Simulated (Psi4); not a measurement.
# CCSD/6-31G(d) (spherical functions) run of VF5 (SMILES [F][V]([F])([F])([F])[F])

What is the energy change on altering one bond length of VF5 at CCSD/6-31G* (spherical functions)? 

Program for the calculation: Psi4 1.11.

## 1. The molecule

VF5 has 6 atoms, charge 0, and is taken as a singlet. SMILES: `[F][V]([F])([F])([F])[F]`. The coordinates come from a PBE0-D4/def2-TZVP relaxation.

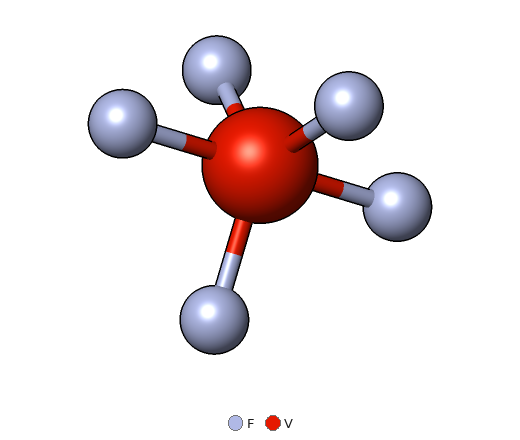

Viewed from a chosen angle; fluorine light blue, vanadium red.

## 2. The energy at CCSD/6-31G(d) (spherical functions)

f5v.dat reads:

```
memory 2200 mb

molecule molecule1 {
  0 1
  F
  V 1 1.734246
  F 2 1.695436 1 89.99473
  F 2 1.695439 3 120.01849 1 -89.99161
  F 2 1.734242 3 89.99496 1 -179.98409
  F 2 1.695388 3 119.99027 1 90.00781
  symmetry c1
}

set globals {
  basis 6-31G*
  puream true
  e_convergence 1e-09
  d_convergence 1e-08
  scf_type pk
  num_frozen_docc 10
}

result, w = energy("ccsd", return_wfn=True)
```

On the command line:

```sh
$ psi4 -i f5v.dat -o f5v.out -n 1
```

f5v.out:

```text
[...]
  Running in c1 symmetry.
[...]
  Nuclear repulsion =  482.341104335738066
[...]
  Multiplicity = 1
[...]
  Nalpha       = 34
  Nbeta        = 34
[...]
    Number of basis functions: 104
[...]
   @RHF iter   1: -1439.45916808494553   -2.03573e+00   1.08017e-02 ADIIS/DIIS
[...]
   @RHF iter  14: -1440.00085692949006   -3.41061e-12   5.04958e-09 DIIS
[...]
    Orbital Energies [Eh]
    ---------------------
    Doubly Occupied:
       1A   -202.082297     2A    -26.379229     3A    -26.379178
       4A    -26.379169     5A    -26.331702     6A    -26.331697
       7A    -24.491543     8A    -20.640618     9A    -20.639736
      10A    -20.639735    11A     -3.615287    12A     -2.441694
      13A     -2.441693    14A     -2.437175    15A     -1.645589
      16A     -1.625773    17A     -1.625732    18A     -1.605189
      19A     -1.576132    20A     -0.794427    21A     -0.782765
      22A     -0.782746    23A     -0.774754    24A     -0.774748
      25A     -0.738341    26A     -0.726080    27A     -0.716411
      28A     -0.716406    29A     -0.701354    30A     -0.658364
      31A     -0.658360    32A     -0.649099    33A     -0.649068
      34A     -0.648447
[...]
  @RHF Final Energy: -1440.00085692949006
   => Energetics <=
    Nuclear Repulsion Energy =            482.3411043357380663
    One-Electron Energy =               -2944.5228451047696581
    Two-Electron Energy =                1022.1808838395413659
    Total Energy =                      -1440.0008569294900553
[...]
 Multipole Moments:
 ------------------------------------------------------------------------------------
     Multipole            Electronic (a.u.)      Nuclear  (a.u.)        Total (a.u.)
 ------------------------------------------------------------------------------------
 L = 1.  Multiply by 2.5417464519 to convert [e a0] to [Debye]
 Dipole X            :         -0.0002775            0.0000302           -0.0002473
 Dipole Y            :          0.0002002           -0.0000307            0.0001695
 Dipole Z            :          0.0000270           -0.0000053            0.0000217
 Magnitude           :                                                    0.0003006
[...]
      * MP2 total energy                      = -1441.358420654181828
[...]
      * CCSD total energy                     = -1441.284701984960748
[...]
```

Wall time 2.4 min (1 thread of AMD EPYC 7R43 (Zen 3), shared host); peak memory 0.85 GiB.

## 3. The distorted shape

job.inp reads:

```
memory 2.2 GB

molecule {
  F
  V 1 1.734246
  F 2 2.2041 1 89.99473
  F 2 1.695439 1 89.99537 3 120.0185
  F 2 1.734242 4 89.996 1 179.98312
  F 2 1.695388 4 119.99123 1 -90.00818
  symmetry c1
  no_reorient
  no_com
}

set {
  puream          true
  e_convergence   1e-09
  d_convergence   1e-08
  scf_type        pk
  num_frozen_docc 10
}

result = energy('ccsd/6-31G*')
print_variables()
```

On the command line:

```sh
$ psi4 job.inp job.out -n 1
```

job.out:

```text
[...]
  Running in c1 symmetry.
[...]
  Nuclear repulsion =  458.770768505709668
[...]
  Multiplicity = 1
[...]
  Nalpha       = 34
  Nbeta        = 34
[...]
    Number of basis functions: 104
[...]
   @RHF iter   1: -1439.25027395731399   -2.06463e+00   1.12213e-02 DIIS/ADIIS
[...]
   @RHF iter  18: -1439.90620281449674   -2.95586e-12   5.12475e-09 DIIS
[...]
    Orbital Energies [Eh]
    ---------------------
    Doubly Occupied:
       1A   -202.125388     2A    -26.411359     3A    -26.411309
       4A    -26.364158     5A    -26.364152     6A    -26.278386
       7A    -24.528413     8A    -20.678353     9A    -20.678011
      10A    -20.676615    11A     -3.643211    12A     -2.472005
      13A     -2.467355    14A     -2.454949    15A     -1.666153
      16A     -1.652798    17A     -1.631845    18A     -1.602264
      19A     -1.496272    20A     -0.819296    21A     -0.801989
      22A     -0.789817    23A     -0.786159    24A     -0.776174
      25A     -0.748828    26A     -0.733629    27A     -0.707096
      28A     -0.688977    29A     -0.686881    30A     -0.676206
      31A     -0.674359    32A     -0.602714    33A     -0.600257
      34A     -0.572661
[...]
  @RHF Final Energy: -1439.90620281449674
   => Energetics <=
    Nuclear Repulsion Energy =            458.7707685057096683
    One-Electron Energy =               -2896.8178653257700716
    Two-Electron Energy =                 998.1408940055636094
    Total Energy =                      -1439.9062028144967371
[...]
 Multipole Moments:
 ------------------------------------------------------------------------------------
     Multipole            Electronic (a.u.)      Nuclear  (a.u.)        Total (a.u.)
 ------------------------------------------------------------------------------------
 L = 1.  Multiply by 2.5417464519 to convert [e a0] to [Debye]
 Dipole X            :         -0.0002544            0.0000302           -0.0002243
 Dipole Y            :          1.0716396           -0.1418575            0.9297821
 Dipole Z            :          0.0001239           -0.0000183            0.0001056
 Magnitude           :                                                    0.9297822
[...]
      * MP2 total energy                      = -1441.295987951689312
[...]
      * CCSD total energy                     = -1441.205216238943422
[...]
```

Wall time 2.9 min (1 thread of AMD EPYC 7R43 (Zen 3), shared host); peak memory 0.86 GiB.

## 4. What came out

At CCSD/6-31G* (spherical functions), 10 core orbitals frozen:

| quantity | value |
| --- | --- |
| first shape: total energy | -1441.28470 Eh |
| first shape: HOMO energy (Hartree–Fock orbitals) | -17.65 eV |
| first shape: LUMO energy (Hartree–Fock orbitals) | -2.21 eV |
| first shape: HOMO–LUMO gap (Hartree–Fock orbitals) | 15.43 eV |
| first shape: correlation energy (10 core orbitals frozen) | -1283.8 mEh |
| first shape: T1 diagnostic | 0.029 |
| distorted shape: total energy | -1441.20522 Eh |
| distorted shape: HOMO energy (Hartree–Fock orbitals) | -15.58 eV |
| distorted shape: LUMO energy (Hartree–Fock orbitals) | -3.77 eV |
| distorted shape: HOMO–LUMO gap (Hartree–Fock orbitals) | 11.81 eV |
| distorted shape: correlation energy (10 core orbitals frozen) | -1299.0 mEh |
| distorted shape: T1 diagnostic | 0.033 |
| energy change with the V2–F3 bond stretched from 1.695 to 2.204 Å | 2.163 eV |

What this shows: With the V2–F3 bond stretched from 1.695 to 2.204 Å the energy rises by 2.16 eV (209 kJ/mol). The first shape isn't relaxed at this level, so the change isn't measured from a minimum.
